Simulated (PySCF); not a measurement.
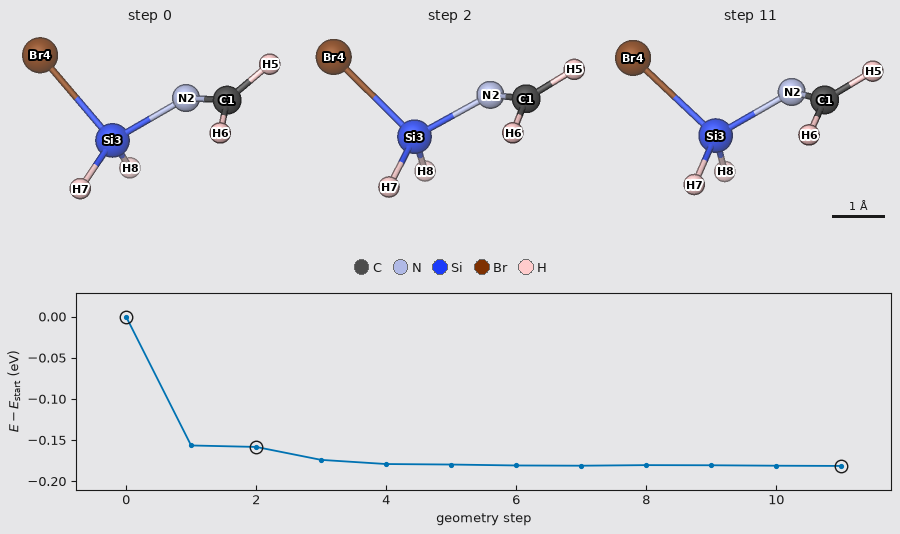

Frames of a relaxation of CH$_{4}$BrNSi, marked on the history of the run. A ball-and-stick model, seen at a tilt.

The start comes from GFN2-xTB. Its atoms were then displaced at random by about 0.01 Å.

These are results of PBE0-D3(BJ)/def2-SVP geometry optimisation, gas phase (PySCF), not measurements. 

Q: Describe the path.

A: The atom that moves furthest after the best rigid fit is H7 (0.31 Å). Largest moves by element: H 0.31 Å, N 0.20 Å, Br 0.15 Å, Si 0.11 Å, C 0.06 Å. Some distances before and after: Si3–H8 1.429 → 1.485 Å, Si3–H7 1.465 → 1.497 Å, Si3–Br4 2.188 → 2.218 Å, N2–Si3 1.722 → 1.748 Å. Bond angles that change, for instance: C1–N2–Si3 136.8° → 123.8°, N2–Si3–Br4 101.7° → 107.8°, N2–Si3–H7 118.8° → 112.8°. After 11 geometry steps the energy has fallen by 0.181 eV. Cost: 35 s on 1 thread of Intel(R) Xeon(R) 6975P-C, with other jobs on the host. From step 0 to 2: H atoms move most (0.19 Å), energy −0.158 eV. From step 2 to 11: H7 moves most (0.13 Å), energy −0.023 eV.

| step | E − E(0), eV |
| --- | --- |
| 0 | 0.0000 |
| 1 | -0.1565 |
| 2 | -0.1583 |
| 3 | -0.1740 |
| 4 | -0.1791 |
| 5 | -0.1797 |
| 6 | -0.1808 |
| 7 | -0.1811 |
| 8 | -0.1804 |
| 9 | -0.1806 |
| 10 | -0.1811 |
| 11 | -0.1814 |
